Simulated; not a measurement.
# States layer by layer in In₂S₂ under alpha-Ga₂Se₃ ferroelectric layer

The density of states of In₂S₂ under alpha-Ga₂Se₃ ferroelectric layer, projected onto the atoms of each layer (PBE-D3(BJ), 12 × 12 k-points in the plane). Symbols along the top name the layers, the dashed line is the valence edge. The brightest or darkest 1 % of values share one colour.

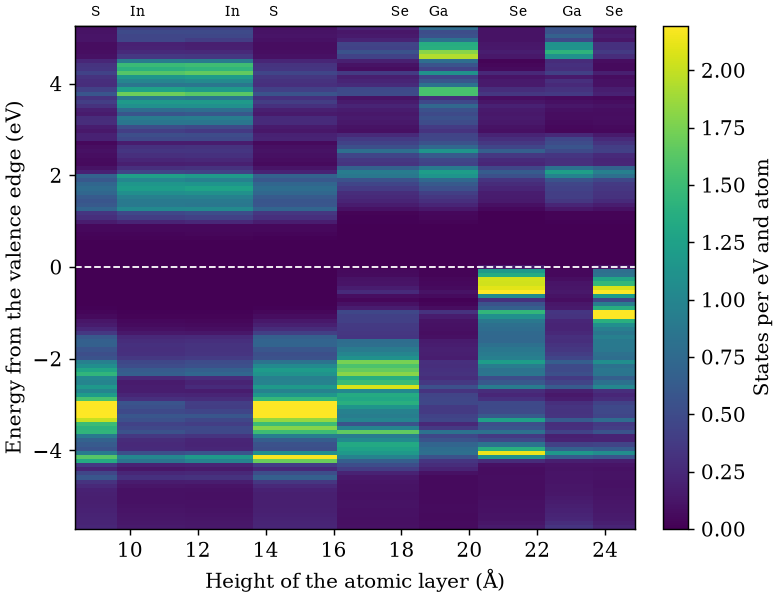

The lower sheet, In₂S₂, has hardly any states from −1.3 to 1.0 eV, the upper one, alpha-Ga₂Se₃ ferroelectric layer, from −0.1 to 1.4 eV. Both edges of alpha-Ga₂Se₃ ferroelectric layer lie higher, so electrons come to rest in In₂S₂ and holes in alpha-Ga₂Se₃ ferroelectric layer: a staggered (type-II) alignment. Spin–orbit coupling is left out. Both sheets share one cell in the plane, so at least one of them is strained.

Unless a measurement is named, the values are calculated.

The run (SCF, bands and DOS, PBE-D3(BJ), In2Ga2Se3S2, 9 atoms, k-mesh 12×12×1, cutoff 420 eV) took 77 s on 4 threads of AMD EPYC (Zen 3), shared host.
